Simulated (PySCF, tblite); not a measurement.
# C5H11BO2Si: geometry, infrared bands and NMR shifts

Wanted: the infrared bands and NMR shifts of C5H11BO2Si (`BC1=CO[Si@@H]1OC(C)C`), by calculation.

Programs: tblite 0.8.0 and PySCF 2.14.0, with density-fitted response routines of our own. Each step states its level of theory. These are calculated values for one molecule in the gas phase, unless marked as measured. Atoms count from 0, in the outputs and in this text.

**1. Starting geometry**

20 atoms, charge 0, multiplicity 1; geometry from: force field or distance geometry start.

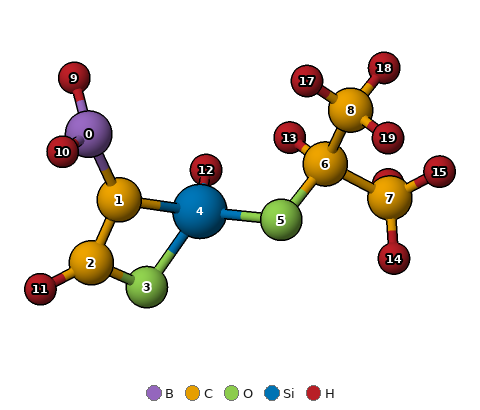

The starting geometry (boron purple, carbon amber, oxygen green, silicon blue, hydrogen red), atoms numbered.

**2. Relaxing the molecule with GFN2-xTB**

The job: settings as JSON, then the geometry in Å.

```
{"job": {"kind": "relax", "xc": "GFN2-xTB", "basis": "xTB"}, "charge": 0, "multiplicity": 1}
B      3.011700     1.016600     0.630900
C      2.419100    -0.100400    -0.333100
C      2.974700    -0.774900    -1.281900
O      1.886300    -1.508700    -1.615700
Si     0.826500    -0.892000    -0.449800
O     -0.482500     0.066600    -1.034300
C     -1.450900    -0.029700    -0.015500
C     -2.672700    -0.705700    -0.564800
C     -1.822900     1.293800     0.567900
H      3.094400     0.799800     1.791700
H      3.678900     1.837000     0.090400
H      3.984800    -0.745100    -1.709700
H      0.440900    -1.838000     0.615300
H     -0.980300    -0.688000     0.745600
H     -2.619300    -0.852400    -1.681400
H     -3.532700    -0.014500    -0.356100
H     -2.843100    -1.654900    -0.017800
H     -0.997700     1.839200     1.029700
H     -2.584100     1.080500     1.380500
H     -2.336300     1.881500    -0.204400
```

Run with:

```console
> OMP_NUM_THREADS=1 python probes_run.py task.json out
```

This one command runs all jobs of the session in turn.

The log of the run:

```text
step      E/eV     max force
  0    -744.45099    9.250
  1    -745.32504    4.025
  2    -745.65112    1.719
  3    -745.84176    1.050
  4    -746.00148    1.024
  5    -746.08355    0.875
  6    -746.15050    0.778
  7    -746.21645    0.958
  8    -746.30590    0.681
  9    -746.35985    0.539
 10    -746.40471    0.417
 11    -746.43448    0.391
 12    -746.45617    0.374
 13    -746.47475    0.254
 14    -746.48633    0.272
 15    -746.49552    0.228
 16    -746.50568    0.248
 17    -746.51636    0.231
 18    -746.52495    0.186
 19    -746.53019    0.140
 20    -746.53354    0.122
 21    -746.53717    0.152
 22    -746.54205    0.206
 23    -746.54783    0.195
 24    -746.55357    0.147
 25    -746.55896    0.159
 26    -746.56479    0.214
 27    -746.57162    0.254
 28    -746.57933    0.242
 29    -746.58759    0.201
 30    -746.59694    0.227
 31    -746.60858    0.300
 32    -746.62083    0.301
 33    -746.63038    0.287
 34    -746.63843    0.206
 35    -746.64469    0.222
 36    -746.65094    0.325
 37    -746.65806    0.216
 38    -746.66664    0.140
 39    -746.67010    0.165
 40    -746.67456    0.190
 41    -746.67789    0.159
 42    -746.68110    0.126
 43    -746.68463    0.142
 44    -746.68776    0.143
 45    -746.69073    0.155
 46    -746.69384    0.148
 47    -746.69769    0.175
 48    -746.70146    0.153
 49    -746.70450    0.115
 50    -746.70648    0.083
 51    -746.70798    0.094
 52    -746.70929    0.073
 53    -746.71037    0.070
 54    -746.71109    0.055
 55    -746.71156    0.055
 56    -746.71203    0.058
 57    -746.71260    0.086
 58    -746.71329    0.096
 59    -746.71405    0.080
 60    -746.71484    0.065
 61    -746.71575    0.066
 62    -746.71691    0.095
 63    -746.71836    0.092
 64    -746.71984    0.079
 65    -746.72106    0.069
 66    -746.72197    0.060
 67    -746.72285    0.076
 68    -746.72374    0.072
 69    -746.72480    0.114
 70    -746.72588    0.110
 71    -746.72718    0.082
 72    -746.72769    0.072
 73    -746.72839    0.038
 74    -746.72868    0.035
 75    -746.72891    0.041
 76    -746.72908    0.040
 77    -746.72927    0.028
 78    -746.72945    0.024
 79    -746.72962    0.027
 80    -746.72975    0.027
 81    -746.72986    0.021
 82    -746.72997    0.021
 83    -746.73008    0.028
 84    -746.73018    0.024
 85    -746.73027    0.035
 86    -746.73035    0.025
 87    -746.73050    0.025
 88    -746.73064    0.028
 89    -746.73084    0.028
 90    -746.73099    0.023
 91    -746.73111    0.020
 92    -746.73121    0.023
 93    -746.73132    0.023
 94    -746.73143    0.026
 95    -746.73151    0.020
 96    -746.73157    0.018
 97    -746.73162    0.016
 98    -746.73168    0.017
 99    -746.73173    0.017
100    -746.73179    0.017
101    -746.73185    0.020
102    -746.73195    0.020
103    -746.73206    0.021
104    -746.73216    0.021
105    -746.73224    0.021
106    -746.73232    0.019
107    -746.73242    0.025
108    -746.73255    0.028
109    -746.73267    0.022
110    -746.73277    0.022
111    -746.73288    0.020
112    -746.73301    0.022
113    -746.73316    0.020
114    -746.73330    0.031
115    -746.73344    0.038
116    -746.73362    0.037
117    -746.73387    0.041
118    -746.73413    0.031
119    -746.73431    0.030
120    -746.73445    0.027
121    -746.73463    0.027
122    -746.73487    0.036
123    -746.73513    0.033
124    -746.73535    0.038
125    -746.73556    0.038
126    -746.73584    0.038
127    -746.73634    0.042
128    -746.73712    0.052
129    -746.73785    0.061
130    -746.73864    0.058
131    -746.73940    0.063
132    -746.74006    0.073
133    -746.74072    0.070
134    -746.74145    0.064
135    -746.74240    0.053
136    -746.74280    0.047
137    -746.74344    0.052
138    -746.74388    0.052
139    -746.74436    0.045
140    -746.74480    0.045
141    -746.74518    0.030
142    -746.74539    0.036
143    -746.74553    0.032
144    -746.74566    0.024
145    -746.74580    0.031
146    -746.74591    0.032
147    -746.74601    0.027
148    -746.74608    0.018
149    -746.74616    0.020
150    -746.74625    0.026
151    -746.74636    0.031
152    -746.74651    0.036
153    -746.74668    0.032
154    -746.74687    0.037
155    -746.74711    0.040
156    -746.74745    0.048
157    -746.74799    0.054
158    -746.74834    0.079
159    -746.74896    0.070
160    -746.74932    0.062
161    -746.74983    0.044
162    -746.75002    0.035
163    -746.75026    0.026
164    -746.75037    0.032
165    -746.75046    0.024
166    -746.75052    0.015
167    -746.75056    0.014
168    -746.75058    0.010
```

Relaxation path: (not every step is listed)

```tsv
step	energy from step 0 (eV)	largest force (eV/Å)
0	0.0000	9.2497
1	-0.8740	4.0245
2	-1.2001	1.7190
3	-1.3908	1.0499
4	-1.5505	1.0238
5	-1.6326	0.8752
6	-1.6995	0.7784
7	-1.7655	0.9585
8	-1.8549	0.6808
23	-2.0968	0.1947
38	-2.2156	0.1397
53	-2.2594	0.0705
68	-2.2727	0.0720
83	-2.2791	0.0276
98	-2.2807	0.0167
113	-2.2822	0.0197
128	-2.2861	0.0524
143	-2.2945	0.0324
158	-2.2973	0.0789
163	-2.2993	0.0262
164	-2.2994	0.0317
165	-2.2995	0.0239
166	-2.2995	0.0154
167	-2.2996	0.0141
168	-2.2996	0.0098
```

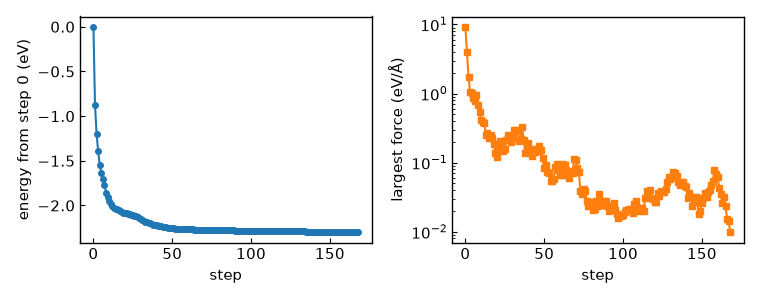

Energy and force, step by step.

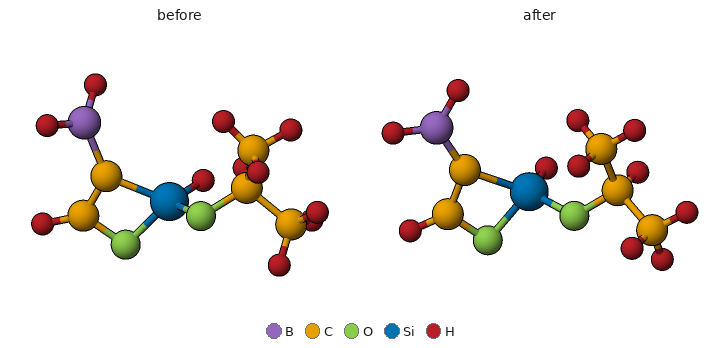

The geometry before (left) and after (right).

Distances of close pairs at the start and the end, largest changes first:

```tsv
bond	before (Å)	after (Å)	change (Å)
Si4–O5	1.725	1.602	-0.122
C1–Si4	1.782	1.898	+0.116
B0–C1	1.590	1.512	-0.078
C1–C2	1.290	1.355	+0.065
C8–H18	1.134	1.086	-0.047
C7–H14	1.127	1.087	-0.041
C7–H15	1.123	1.086	-0.037
C6–C8	1.493	1.523	+0.030
```

The next job starts from the end point, and lists it.

**3. Harmonic vibrations with GFN2-xTB**

The job: settings as JSON, then the geometry in Å.

```
{"job": {"kind": "ir", "xc": "GFN2-xTB", "basis": "xTB"}, "charge": 0, "multiplicity": 1}
B      2.982073     1.403458     0.352936
C      2.358014     0.153363    -0.225668
C      2.770097    -0.666244    -1.223395
O      1.864724    -1.653277    -1.401106
Si     0.928734    -1.087461    -0.080402
O     -0.559490    -0.830810    -0.616049
C     -1.673351    -0.404444     0.136494
C     -2.893581    -0.444607    -0.775712
C     -1.428739     0.990849     0.696638
H      2.507872     1.925204     1.288890
H      3.934054     1.859918    -0.155282
H      3.648566    -0.679199    -1.849748
H      1.022071    -2.073821     0.987275
H     -1.809294    -1.109720     0.968426
H     -2.755254     0.243871    -1.605028
H     -3.785412    -0.163281    -0.222887
H     -3.023775    -1.446457    -1.174964
H     -0.573187     0.976362     1.366735
H     -2.303637     1.339274     1.238514
H     -1.215633     1.677699    -0.118399
```

The log of the run:

```text
mode    cm-1     km/mol
  1      22.1      0.04
  2      50.2      0.47
  3      92.0      0.25
  4     130.2      3.47
  5     178.6      0.09
  6     196.3      0.68
  7     212.0      1.17
  8     228.5      0.77
  9     233.6      2.15
 10     255.1      3.32
 11     315.7      0.78
 12     399.9      8.73
 13     433.5     42.51
 14     470.5      6.80
 15     526.2     34.66
 16     586.2     24.90
 17     602.9     66.75
 18     708.8     58.85
 19     725.9    103.55
 20     798.8     73.58
 21     820.4    178.41
 22     848.8     15.29
 23     858.1      1.87
 24     927.3     20.60
 25     941.8      5.18
 26     971.3      1.16
 27    1069.3    187.85
 28    1093.7    205.94
 29    1137.6     22.65
 30    1152.9     21.80
 31    1163.8    102.96
 32    1176.9    239.55
 33    1196.7    167.61
 34    1266.4     26.12
 35    1317.3     15.59
 36    1325.5     14.39
 37    1393.0     14.67
 38    1404.8      8.90
 39    1469.5      1.53
 40    1479.1      6.15
 41    1483.4      0.50
 42    1494.6      6.30
 43    1562.4    366.91
 44    2317.8    283.25
 45    2611.9    170.87
 46    2638.8    162.50
 47    2871.6     72.52
 48    3042.8      9.58
 49    3044.8      8.11
 50    3047.6      3.54
 51    3050.3     39.46
 52    3050.9     53.82
 53    3054.8     19.15
 54    3068.7     56.74
```

The strongest bands and the atoms that carry them (share of the mass-weighted mode):

```tsv
cm⁻¹	km/mol	atoms
820	178.4	H9 36 %, H10 33 %, B0 27 %
1069	187.8	O5 37 %, H15 12 %, Si4 11 %
1094	205.9	H11 37 %, O3 27 %, C2 25 %
1177	239.6	C6 36 %, O5 18 %
1197	167.6	H11 26 %, C2 19 %, H9 18 %, C1 12 %
1562	366.9	C1 57 %, C2 34 %
2318	283.2	H12 97 %
2612	170.9	H10 50 %, H9 46 %
```

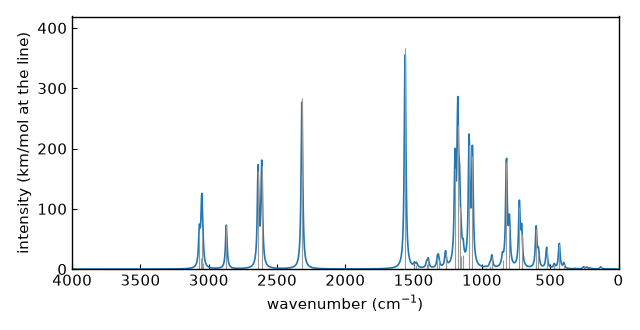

The infrared spectrum from these modes, unscaled. Lines are broadened to a width of 14 cm⁻¹ (Lorentzian).

**4. Nuclear shieldings: PBE0/pcSseg-1**

The job, as its differences from that of step 3:

```diff
@@ -1,2 +1,2 @@
-{"job": {"kind": "ir", "xc": "GFN2-xTB", "basis": "xTB"}, "charge": 0, "multiplicity": 1}
+{"job": {"kind": "nmr", "xc": "PBE0", "basis": "pcSseg-1"}, "charge": 0, "multiplicity": 1}
 B      2.982073     1.403458     0.352936
```

Level: GIAO PBE0/pcSseg-1 NMR shielding, non-relativistic, gas phase.

The log of the run:

```text
coarse grid: 17136 points
cycle   1  E = -661.1002100847  dE =  1.296e+00  |g| = 9.382e-01  |ddm| = 3.934e+00
cycle   2  E = -660.8923569174  dE =  2.079e-01  |g| = 1.421e+00  |ddm| = 1.780e+00
cycle   3  E = -661.2672576062  dE = -3.749e-01  |g| = 1.777e-01  |ddm| = 1.204e+00
cycle   4  E = -661.2734800276  dE = -6.222e-03  |g| = 7.037e-02  |ddm| = 2.109e-01
cycle   5  E = -661.2745037913  dE = -1.024e-03  |g| = 3.088e-02  |ddm| = 7.472e-02
cycle   6  E = -661.2747163713  dE = -2.126e-04  |g| = 6.264e-03  |ddm| = 2.920e-02
cycle   7  E = -661.2747241290  dE = -7.758e-06  |g| = 2.266e-03  |ddm| = 6.155e-03
final grid: 160688 points
cycle   8  E = -661.3482282854  dE = -2.986e-05  |g| = 1.399e-02  |ddm| = 2.820e-02
cycle   9  E = -661.3481686311  dE =  5.965e-05  |g| = 2.259e-02  |ddm| = 2.462e-02
cycle  10  E = -661.3482650659  dE = -9.643e-05  |g| = 2.583e-03  |ddm| = 1.667e-02
cycle  11  E = -661.3482665665  dE = -1.501e-06  |g| = 5.014e-04  |ddm| = 2.305e-03
cycle  12  E = -661.3482666123  dE = -4.583e-08  |g| = 2.100e-04  |ddm| = 5.834e-04
cycle  13  E = -661.3482666219  dE = -9.601e-09  |g| = 3.940e-05  |ddm| = 2.023e-04
cycle  14  E = -661.3482666223  dE = -3.258e-10  |g| = 1.094e-05  |ddm| = 4.327e-05
converged SCF energy = -661.3482666223

GIAO shielding tensors (ppm)
atom      isotropic    diamagn.    paramagn.     s11        s22        s33       span
  0 B       40.596     194.748    -154.151    -12.055     -3.491    137.335    149.390
  1 C       48.550     259.510    -210.960    -35.191     42.783    138.059    173.249
  2 C       -8.114     257.906    -266.020   -122.312      4.103     93.867    216.179
  3 O      101.397     401.472    -300.075     -6.660     74.067    236.784    243.444
  4 Si     352.942     881.481    -528.539    323.904    360.171    374.751     50.847
  5 O      229.805     400.181    -170.375    183.968    237.655    267.792     83.824
  6 C      117.508     242.056    -124.548     87.332    108.750    156.442     69.109
  7 C      160.048     246.361     -86.312    141.696    151.926    186.522     44.826
  8 C      156.198     251.844     -95.646    136.835    149.027    182.732     45.897
  9 H       25.512      31.750      -6.239     19.872     27.526     29.136      9.265
 10 H       25.266      29.742      -4.477     20.245     27.450     28.102      7.857
 11 H       23.279      30.219      -6.940     21.961     23.025     24.851      2.890
 12 H       26.121      30.007      -3.886     22.857     23.940     31.567      8.710
 13 H       27.254      31.207      -3.953     24.382     26.583     30.795      6.413
 14 H       30.299      29.608       0.691     27.255     28.822     34.819      7.564
 15 H       30.698      28.039       2.659     26.542     28.378     37.173     10.631
 16 H       29.978      28.488       1.490     25.934     27.792     36.209     10.276
 17 H       30.347      33.666      -3.318     26.271     29.084     35.687      9.416
 18 H       30.415      30.890      -0.475     26.047     28.365     36.833     10.786
 19 H       30.145      32.828      -2.683     27.951     28.545     33.939      5.988
```

Run time: 77 s. Hardware: 1 thread of Arm Neoverse N1, shared host; peak memory 1 GiB.

Shifts follow as δ = σ(reference) − σ, with reference shieldings (ppm) from runs at the same level and on the same kind of geometry: 1H TMS 31.72, 13C TMS 186.9, 29Si TMS 349.2, 17O H2O 336.1, 11B BF3·OEt2 100.1. The references are single molecules in the gas phase, so shifts against H2O, NH3, PH3, H3PO4 or CFCl3 are not on the usual liquid scales and can be off by tens of ppm. Atoms listed in one row are averaged.

```tsv
atoms	environment	σ (ppm)	δ (ppm)	δ scaled to CDCl3
C2	alkene carbon bearing oxygen	-8.1	195.0	188.4
C1	β carbon of an enol-ether or enamine type C=C	48.6	138.4	133.1
C6	sp3 CH bonded to O	117.5	69.4	65.8
C8	methyl carbon	156.2	30.7	28.1
C7	methyl carbon	160.0	26.9	24.3
H11	hydrogen on an alkene carbon bearing oxygen	23.28	8.44	8.06
H9, H10	hydrogen on a boron bonded to C	25.39	6.33	–
H12	hydrogen on a silicon bonded to C, 2 O, in a 4-membered ring	26.12	5.60	–
H13	hydrogen on an sp3 CH bonded to O	27.25	4.46	4.31
H17, H18, H19	hydrogen on a methyl carbon	30.30	1.41	1.44
H14, H15, H16	hydrogen on a methyl carbon	30.32	1.39	1.42
B0	boron bonded to C, 2 H	40.6	59.5	–
O3	oxygen bonded to C, Si, in a 4-membered ring	101.4	234.7	–
O5	oxygen bonded to C, Si	229.8	106.3	–
Si4	silicon bonded to C, 2 O, H, in a 4-membered ring	352.9	-3.8	–
```

The scaled column applies a straight-line fit of computed shieldings to shifts measured in CDCl3 (root-mean-square error 0.16 ppm for H, 1.9 ppm for C).

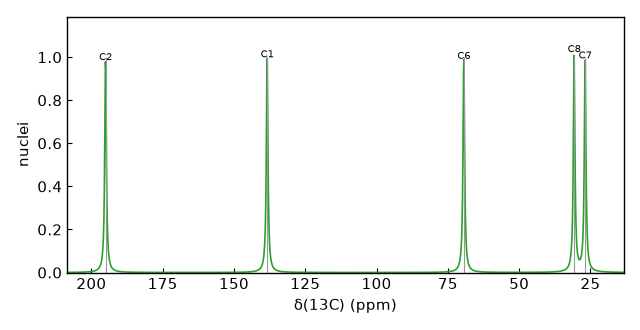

13C lines at the computed shifts, without couplings. Lines are broadened to a width of 0.67 ppm (Lorentzian).

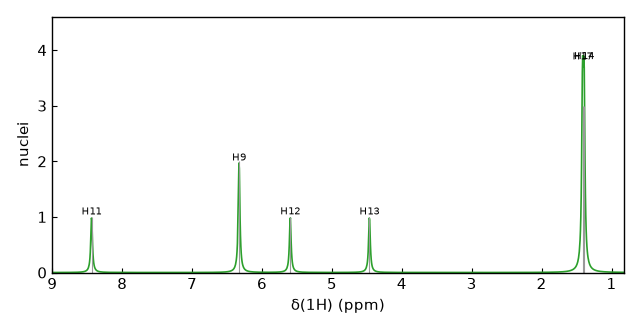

1H lines at the computed shifts, without couplings. Lines are broadened to a width of 0.03 ppm (Lorentzian).

Charges from the same density, by scheme (e):

```tsv
atoms	Mulliken	IAO	Hirshfeld	ESP fit
B0	0.19	-0.05	0.08	0.26
C1	-0.66	-0.50	-0.22	-0.55
C2	0.26	0.16	0.09	0.28
O3	-0.52	-0.58	-0.21	-0.45
Si4	1.06	1.31	0.47	0.85
O5	-0.59	-0.62	-0.20	-0.44
C6	-0.04	0.11	0.06	0.55
C7	-0.22	-0.42	-0.12	-0.61
C8	-0.26	-0.43	-0.12	-0.59
```

Mulliken charges:

B0 0.19; C1 -0.66; C2 0.26; O3 -0.52; Si4 1.06; O5 -0.59; C6 -0.04; C7 -0.22; C8 -0.26; H9 -0.04; H10 -0.04; H11 0.12; H12 -0.11; H13 0.11; H14 0.12; H15 0.11; H16 0.13; H17 0.13; H18 0.12; H19 0.13

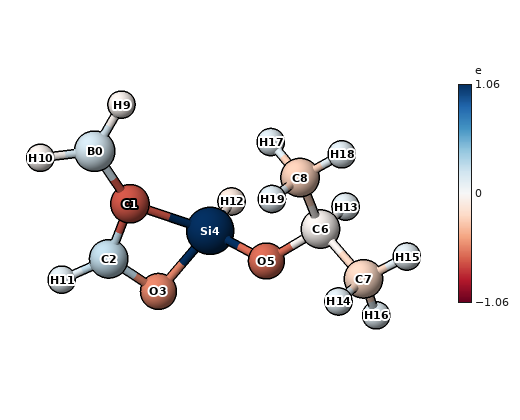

Mulliken charges, as colours on the atoms.

Mayer bond orders: B0–C1 1.14, C1–C2 1.56, C2–O3 1.06, O3–Si4 0.83, Si4–O5 1.07, O5–C6 0.83, C6–C7 1.04, C6–C8 1.04, Si4–C1 0.88.

Ring of atoms C1, C2, O3, Si4: NICS(0) 0.0, NICS(1) -1.8, NICS(1)zz 2.6 ppm (means of both faces).

**5. Results**

```
                                                              quantity                                   value
                             strongest single infrared mode (GFN2-xTB)                   1562 cm⁻¹, 367 km/mol
                                          zero-point energy (GFN2-xTB)                           95.1 kcal/mol
                                13C shifts against TMS (PBE0/pcSseg-1)      195.0, 138.4, 69.4, 30.7, 26.9 ppm
1H shifts against TMS (PBE0/pcSseg-1, means over atoms taken as alike)  8.44, 6.33, 5.60, 4.46, 1.41, 1.39 ppm
                           11B shifts against BF3·OEt2 (PBE0/pcSseg-1)                                59.5 ppm
                                17O shifts against H2O (PBE0/pcSseg-1)                        234.7, 106.3 ppm
                               29Si shifts against TMS (PBE0/pcSseg-1)                                -3.8 ppm
```

The optimisation took 168 steps and gained 2.300 eV; among the close pairs (by a distance rule), Si4–O5 changed most, from 1.725 to 1.602 Å. No mode is imaginary among the 54: a minimum at this level. The strongest single mode, at 1562 cm⁻¹, moves mainly C1 and C2. Unscaled tight-binding wavenumbers are off by several per cent, some by more. Its intensities can rank the bands wrongly. The most deshielded carbon is C2 (alkene carbon bearing oxygen), at 195.0 ppm: an sp2 carbon further deshielded by the attached heteroatom. At PBE0/pcSseg-1: Shielding is most anisotropic at O3 (span 243 ppm, paramagnetic term -300 ppm).
